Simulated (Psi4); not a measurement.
TiO2 (charge +1): single-point calculation

The run: single-point calculation of TiO2, charge +1, multiplicity 2. Method and program: M06-L/aug-cc-pVDZ, UKS (Psi4 1.11).

The geometry is that of the parent species in another charge or spin state. The geometry comes from this level: PBE0-D4/def2-TZVP.

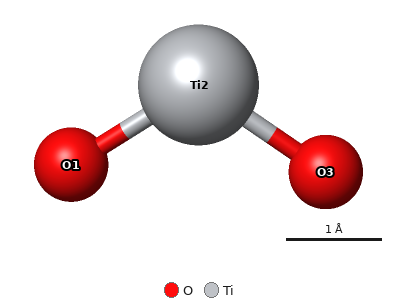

*The structure (ball-and-stick view, seen at a tilt; atoms are numbered from 1 in the order of the input). Sticks mark near contacts.*

Bond lengths as drawn: O–Ti 1.63 Å.

### Input (input.dat)
```
memory 1600 MB

molecule {
  1 2
  O
  Ti 1 r2
  O 2 r3 1 a3

  r2 = 1.627648
  r3 = 1.627571
  a3 = 111.7805
  symmetry c1
  no_reorient
  no_com
}

set {
  basis aug-cc-pVDZ
  reference uks
  puream true
  e_convergence 1e-09
  d_convergence 1e-08
  scf_type pk
  dft_radial_points 99
  dft_spherical_points 590
  maxiter 200
}

e_tot = energy("m06-l")
```

Hardware: 1 thread of Intel Xeon @ 2.50GHz (Skylake/Cascade Lake), 64 GiB of memory available, shared host.

Launched with:
```bash
psi4 input.dat output.dat -n 1
```

### What the program printed
```
Psi4 1.11 release

   => Loading Basis Set <=

    Name: AUG-CC-PVDZ
    Role: ORBITAL
    Keyword: BASIS

         ---------------------------------------------------------
                                   SCF
                              UKS Reference
                        1 Threads,   1525 MiB Core
         ---------------------------------------------------------

  ==> Geometry <==

    Molecular point group: c1
    Full point group: Cs

    Geometry (in Angstrom), charge = 1, multiplicity = 2:

       Center              X                  Y                   Z               Mass
    ------------   -----------------  -----------------  -----------------  -----------------
         O           -0.302415608232     1.422806772632     0.000000000000    15.994914619570
         TI          -0.302415608232    -0.204841227368     0.000000000000    47.947941980000
         O            1.208966620367    -0.808754399203     0.000000000000    15.994914619570

  Running in c1 symmetry.

  Rotational constants: A =      1.05458  B =      0.29018  C =      0.22756 [cm^-1]
  Rotational constants: A =  31615.64434  B =   8699.23319  C =   6822.09347 [MHz]
  Nuclear repulsion =  127.009911130306875

  Charge       = 1
  Multiplicity = 2
  Electrons    = 37
  Nalpha       = 19
  Nbeta        = 18

  ==> Algorithm <==

  SCF Algorithm Type is PK.
  DIIS enabled.
  MOM disabled.
  Fractional occupation disabled.
  Guess Type is SAD.
  Energy threshold   = 1.00e-09
  Density threshold  = 1.00e-08
  Integral threshold = 1.00e-12

  ==> Primary Basis <==

  Basis Set: AUG-CC-PVDZ
    Blend: AUG-CC-PVDZ
    Number of shells: 37
    Number of basis functions: 105
    Number of Cartesian functions: 119
    Spherical Harmonics?: true
    Max angular momentum: 3

  ==> DFT Potential <==

   => LibXC <=

    Version 7.1.2

   => Composite Functional: M06-L <=

    M06-L Meta-GGA XC Functional

    Deriv               =              1
    GGA                 =           TRUE
    Meta                =           TRUE

    Exchange Hybrid     =          FALSE
    MP2 Hybrid          =          FALSE

   => Exchange Functionals <=

    1.0000   XC_MGGA_X_M06_L

   => Correlation Functionals <=

    1.0000   XC_MGGA_C_M06_L

   => LibXC Density Thresholds  <==

    XC_MGGA_C_M06_L:  1.00E-12
    XC_MGGA_X_M06_L:  1.00E-15

   => Molecular Quadrature <=

    Radial Scheme          =       TREUTLER
    Pruning Scheme         =           NONE
    Nuclear Scheme         =       TREUTLER

    Blocking Scheme        =         OCTREE
    BS radius alpha        =              1
    Pruning alpha          =              1
    Radial Points          =             99
    Spherical Points       =            590
    Total Points           =         172296
    Total Blocks           =           1395
    Max Points             =            256
    Max Functions          =            105
    Weights Tolerance      =       1.00E-15

  ==> Integral Setup <==

  Using in-core PK algorithm.
   Calculation information:
      Number of atoms:                   3
      Number of AO shells:              37
      Number of primitives:            228
      Number of atomic orbitals:       119
      Number of basis functions:       105

      Integral cutoff                 1.00e-12
      Number of threads:                 1

  Performing in-core PK
  Using 30974790 doubles for integral storage.
  We computed 247265 shell quartets total.
  Whereas there are 247456 unique shell quartets.

  ==> DiskJK: Disk-Based J/K Matrices <==

    J tasked:                  Yes
    K tasked:                   No
    wK tasked:                  No
    Memory [MiB]:              927
    Schwarz Cutoff:          1E-12

  Cached 16.7% of DFT collocation blocks in 0.206 [GiB].

  Minimum eigenvalue in the overlap matrix is 5.0724847393E-05.
  Reciprocal condition number of the overlap matrix is 9.4416724160E-06.
    Using symmetric orthogonalization.

  ==> Pre-Iterations <==

  SCF Guess: Superposition of Atomic Densities via on-the-fly atomic UHF (no occupation information).

   -------------------------
    Irrep   Nso     Nmo
   -------------------------
     A        105     105
   -------------------------
    Total     105     105
   -------------------------

  ==> Iterations <==

                        Total Energy        Delta E     RMS |[F,P]|

   @UKS iter SAD:  -999.05034782070175   -9.99050e+02   0.00000e+00
   @UKS iter   1:  -999.23827704807400   -1.87929e-01   9.45263e-03 DIIS/ADIIS
   @UKS iter   2:  -982.61026198154286    1.66280e+01   5.68989e-02 DIIS/ADIIS
   @UKS iter   3:  -998.58250092129572   -1.59722e+01   1.69427e-02 DIIS/ADIIS
   @UKS iter   4:  -999.49148400322895   -9.08983e-01   5.87316e-03 DIIS/ADIIS
   @UKS iter   5:  -999.62035327545652   -1.28869e-01   5.77529e-04 DIIS/ADIIS
   @UKS iter   6:  -999.62019880967978    1.54466e-04   5.80871e-04 DIIS/ADIIS
   @UKS iter   7:  -999.62168297459152   -1.48416e-03   1.97650e-04 DIIS/ADIIS
   @UKS iter   8:  -999.62187160788778   -1.88633e-04   5.22853e-05 DIIS
   @UKS iter   9:  -999.62188747795312   -1.58701e-05   9.45674e-06 DIIS
   @UKS iter  10:  -999.62188883754629   -1.35959e-06   1.04776e-05 DIIS
   @UKS iter  11:  -999.62188935125630   -5.13710e-07   2.17660e-06 DIIS
   @UKS iter  12:  -999.62188937669578   -2.54395e-08   3.12711e-07 DIIS
   @UKS iter  13:  -999.62188937722692   -5.31145e-10   2.65756e-08 DIIS
   @UKS iter  14:  -999.62188937723113   -4.20641e-12   7.22551e-09 DIIS
  Energy and wave function converged.

  ==> Post-Iterations <==

   Electrons on quadrature grid:
      Nalpha   =   19.0000000781 ; deviation = 7.805e-08
      Nbeta    =   18.0000002855 ; deviation = 2.855e-07
      Ntotal   =   37.0000003636 ; deviation = 3.636e-07

   @Spin Contamination Metric:   3.963706656E-02
   @S^2 Expected:                7.500000000E-01
   @S^2 Observed:                7.896370666E-01
   @S   Expected:                5.000000000E-01
   @S   Observed:                5.000000000E-01

    Orbital Energies [Eh]
    ---------------------

    Alpha Occupied:

       1A   -178.718857     2A    -20.104771     3A    -19.281336
       4A    -19.281316     5A    -16.759797     6A    -16.758712
       7A    -16.754967     8A     -2.633786     9A     -1.755738
      10A     -1.745127    11A     -1.735834    12A     -1.177834
      13A     -1.161842    14A     -0.644820    15A     -0.604447
      16A     -0.596556    17A     -0.580279    18A     -0.578461
      19A     -0.572473

    Alpha Virtual:

      20A     -0.371729    21A     -0.371176    22A     -0.332442
      23A     -0.329705    24A     -0.262053    25A     -0.230404
      26A     -0.178577    27A     -0.133258    28A     -0.131549
      29A     -0.090558    30A     -0.080667    31A     -0.080263
      32A     -0.079688    33A     -0.074114    34A     -0.071793
      35A     -0.064831    36A     -0.047423    37A     -0.046696
      38A     -0.018713    39A     -0.006580    40A     -0.006223
      41A     -0.004844    42A      0.001692    43A      0.004995
      44A      0.013163    45A      0.043927    46A      0.046678
      47A      0.052367    48A      0.062862    49A      0.064133
      50A      0.068732    51A      0.076267    52A      0.082544
      53A      0.083812    54A      0.157204    55A      0.174521
      56A      0.175121    57A      0.185386    58A      0.203389
      59A      0.215624    60A      0.292582    61A      0.315855
      62A      0.422701    63A      0.427392    64A      0.463999
      65A      0.476770    66A      0.562645    67A      0.628129
      68A      0.638911    69A      0.671900    70A      0.694456
      71A      0.721270    72A      0.737748    73A      0.759572
      74A      0.763257    75A      0.804128    76A      0.819113
      77A      0.921576    78A      0.948365    79A      0.974284
      80A      0.979849    81A      0.993199    82A      1.002931
      83A      1.133923    84A      1.220935    85A      1.264504
      86A      1.445402    87A      1.505934    88A      1.529168
      89A      1.585602    90A      1.665873    91A      1.778282
      92A      1.920883    93A      1.930471    94A      2.227725
      95A      2.368289    96A      2.976592    97A      3.012176
      98A      3.015380    99A      3.027654   100A      3.064507
     101A      3.083479   102A      3.098424   103A      3.126216
     104A      3.402698   105A      3.478213

    Beta Occupied:

       1A   -178.718482     2A    -20.108160     3A    -19.266516
       4A    -19.266502     5A    -16.761695     6A    -16.761232
       7A    -16.757159     8A     -2.646157     9A     -1.765255
      10A     -1.756736    11A     -1.745789    12A     -1.117665
      13A     -1.103219    14A     -0.585972    15A     -0.579215
      16A     -0.577591    17A     -0.561336    18A     -0.550592

    Beta Virtual:

      19A     -0.480737    20A     -0.374934    21A     -0.373019
      22A     -0.329707    23A     -0.323666    24A     -0.256884
      25A     -0.217583    26A     -0.173831    27A     -0.129994
      28A     -0.127436    29A     -0.088602    30A     -0.080763
      31A     -0.080758    32A     -0.076786    33A     -0.072689
      34A     -0.066899    35A     -0.063531    36A     -0.044389
      37A     -0.043722    38A     -0.014492    39A     -0.005547
      40A     -0.004649    41A     -0.002631    42A      0.005741
      43A      0.007179    44A      0.017425    45A      0.050460
      46A      0.051778    47A      0.056625    48A      0.064304
      49A      0.065987    50A      0.072313    51A      0.078977
      52A      0.085129    53A      0.087072    54A      0.158799
      55A      0.175798    56A      0.180820    57A      0.184918
      58A      0.207129    59A      0.214891    60A      0.302386
      61A      0.319050    62A      0.425798    63A      0.427240
      64A      0.467488    65A      0.484186    66A      0.569502
      67A      0.639943    68A      0.653245    69A      0.680842
      70A      0.713301    71A      0.738555    72A      0.745788
      73A      0.766276    74A      0.768739    75A      0.812475
      76A      0.844127    77A      0.931941    78A      0.954925
      79A      0.983666    80A      1.009912    81A      1.012547
      82A      1.013646    83A      1.136996    84A      1.235834
      85A      1.281551    86A      1.451497    87A      1.516313
      88A      1.538659    89A      1.602408    90A      1.670144
      91A      1.782393    92A      1.929851    93A      1.938222
      94A      2.238216    95A      2.379225    96A      3.027836
      97A      3.067712    98A      3.079979    99A      3.084992
     100A      3.104865   101A      3.118459   102A      3.121820
     103A      3.167741   104A      3.431079   105A      3.506213

    Final Occupation by Irrep:
              A
    DOCC [    18 ]
    SOCC [     1 ]
    NA   [    19 ]
    NB   [    18 ]

  @UKS Final Energy:  -999.62188937723113

   => Energetics <=

    Nuclear Repulsion Energy =            127.0099111303068753
    One-Electron Energy =               -1614.0796941461001097
    Two-Electron Energy =                 546.4145964018266568
    DFT Exchange-Correlation Energy =     -58.9667027632644576
    Empirical Dispersion Energy =           0.0000000000000000
    VV10 Nonlocal Energy =                  0.0000000000000000
    Total Energy =                       -999.6218893772311276

  UHF NO Occupations:
  HONO-2 :   17  A 1.9980828
  HONO-1 :   18  A 1.9867009
  HONO-0 :   19  A 1.0000000
  LUNO+0 :   20  A 0.0132991
  LUNO+1 :   21  A 0.0019172
  LUNO+2 :   22  A 0.0017062
  LUNO+3 :   23  A 0.0013563

Computation Completed

Properties will be evaluated at   0.000000,   0.000000,   0.000000 [a0]

Properties computed using the SCF density matrix

 Multipole Moments:

 ------------------------------------------------------------------------------------
     Multipole            Electronic (a.u.)      Nuclear  (a.u.)        Total (a.u.)
 ------------------------------------------------------------------------------------

 L = 1.  Multiply by 2.5417464519 to convert [e a0] to [Debye]
 Dipole X            :         -2.8111146            1.1324462           -1.6786684
 Dipole Y            :         -1.9039611            0.7670625           -1.1368986
 Dipole Z            :          0.0000000            0.0000000            0.0000000
 Magnitude           :                                                    2.0274284

 ------------------------------------------------------------------------------------

	total time  =        183 seconds =       3.05 minutes

    Psi4 run time: 0:03:03.26
```

### Key numbers

```tsv
quantity	value
outcome	converged
total energy	−999.621889 hartree
basis functions	105
⟨S²⟩	0.790
wall time	3.1 min
peak memory	1.7 GiB
```
